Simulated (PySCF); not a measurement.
```xyz
31
charge 0, multiplicity 1
C     0.4312   -2.9601   -0.9908
N     0.1248   -1.5597   -0.6750
C     1.1371   -0.6217   -0.5188
C     2.4684   -0.9688   -0.5185
C     3.4685   -0.0138   -0.4661
C     3.1491    1.3544   -0.3670
C     1.8129    1.7370   -0.3753
C     0.8497    0.7450   -0.4881
N    -0.5130    1.0625   -0.5096
C    -0.9477    2.4389   -0.6716
C    -1.4403    0.1807   -0.0317
C    -2.5876    0.4857    0.6634
C    -2.8275    1.7735    1.2039
N    -3.0291    2.7528    1.7587
C    -3.4972   -0.5136    1.0700
C    -3.2404   -1.8298    0.7483
C    -2.0343   -2.1745    0.2229
C    -1.1380   -1.2016   -0.1843
H     0.5441   -3.5712   -0.0746
H     1.3047   -2.9845   -1.5745
H    -0.4257   -3.3946   -1.4768
H     2.8002   -2.0245   -0.5600
H     4.5263   -0.3648   -0.6669
H     3.8755    2.1773   -0.3677
H     1.6093    2.7024   -0.1390
H    -0.5498    3.1400    0.0518
H    -0.6026    2.7869   -1.6383
H    -2.0280    2.5140   -0.6469
H    -4.3598   -0.2597    1.6179
H    -3.9691   -2.6151    1.1107
H    -1.8201   -3.2133    0.1109
```

Geometry: a frame of a GFN2-xTB molecular-dynamics simulation, not a minimum.

Work out the structure from the coordinates.

The molecule is C₁₅H₁₃N₃. Its SMILES string is `CN1c2ccccc2N(C)c2c(C#N)cccc21`. Independent rings (smallest set): 3 of 6 members, 2 of them aromatic. Among its groups: nitrile.

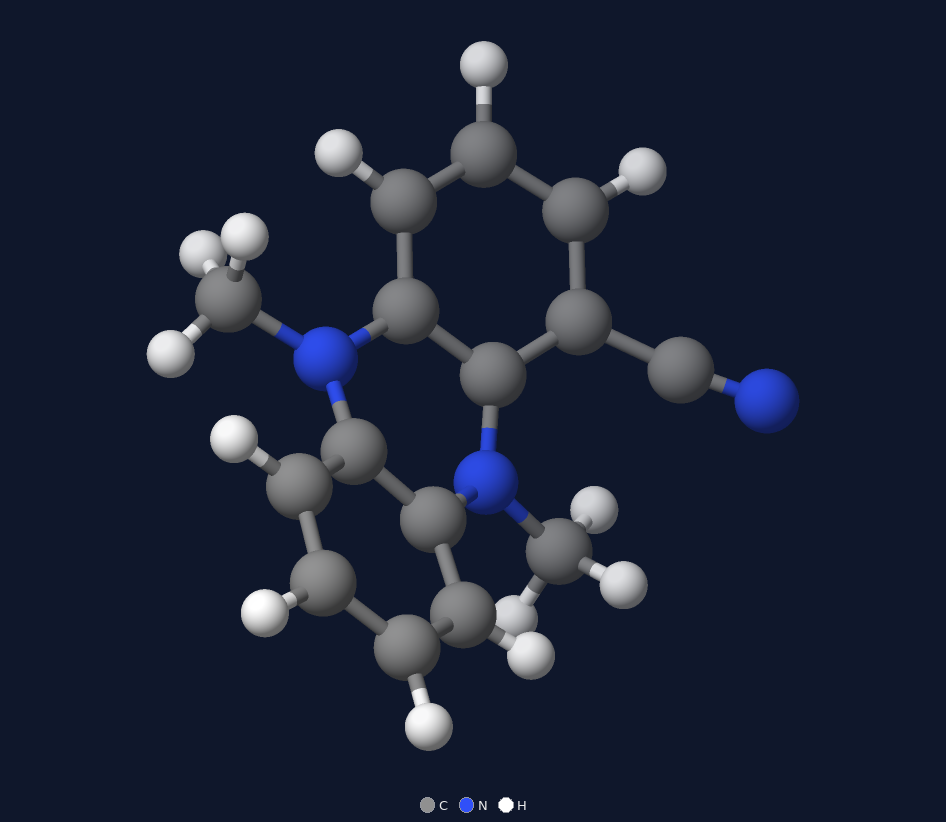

Timing: the calculation behind this (31 atoms in its input) took 28 s of wall time on one thread of Arm Neoverse V1, with a peak memory of 0.62 GiB. The host was shared with other jobs, which can slow a run.
